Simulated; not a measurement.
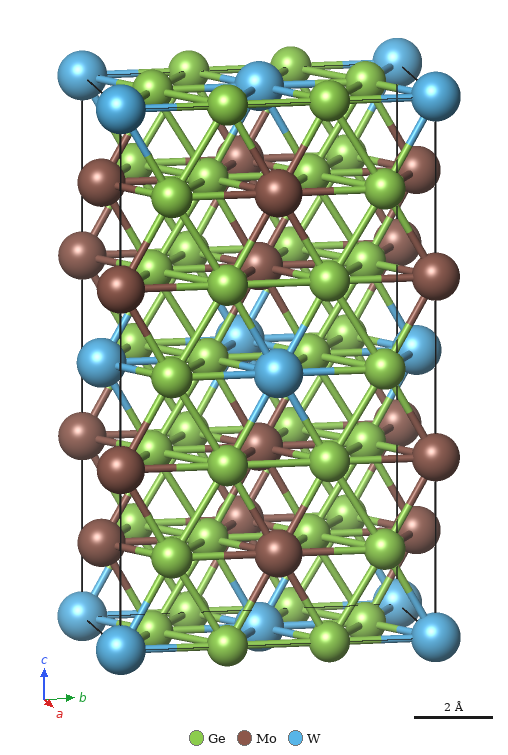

Shown here is a ball-and-stick view of the crystal, taken slightly off an axis. The conventional unit cell is drawn as a box.

Ge6Mo2W, space group Fmmm (No. 69), a = 4.721 Å, b = 8.287 Å, c = 14.166 Å, α = 90.00°, β = 90.00°, γ = 90.00°. The model was built from a structure type filled with these elements by a generator (whether the compound takes this form wasn't checked). Earlier steps of the study, as a rule a relaxation of our own, may have changed the cell and positions, so they can lie some per cent off the listed ones. The program was used for an electronic-structure calculation on it.

This one geometry was computed with an electronic-structure code (DFT, plane waves, PAW) at three levels of theory: PBE, r2SCAN and LDA.

Question: Which level gives the highest pressure at this volume, and what does that say about its equilibrium volume?

Answer: Highest: PBE (0.0 GPa), which points to the largest equilibrium volume. Lowest, with the smallest volume: LDA (-9.5 GPa). Levels within 0.5 GPa of each other can't be told apart.

Question: How does the band gap change with the level of theory?

Answer: All levels give a metal.

Question: Collect the results in a table.

Answer:
| level | cutoff (eV) | k-mesh of the run's cell | gap (eV) | pressure (GPa) |
| --- | --- | --- | --- | --- |
| PBE | 420 | 10×10×10 | metal | 0.0 |
| r2SCAN | 500 | 10×10×10 | metal | -4.1 |
| LDA | 420 | 10×10×10 | metal | -9.5 |

Gaps are taken on the k-mesh, the band path or extra points of each run.

Wall times with 9 atoms in the input: PBE single point, 1.9 min; LDA single point, 2 min; r2SCAN single point, 3.4 min. They ran on 4 threads of Arm Neoverse V2. Launch command: `dft run input.yaml --threads 4 --pin off --max-ram 8192MiB --backend cpu --events-out ev --progress --plain --runs-dir out`. The times give a sense of scale, and aren't a controlled comparison. The hosts were shared, and the program was a development build.
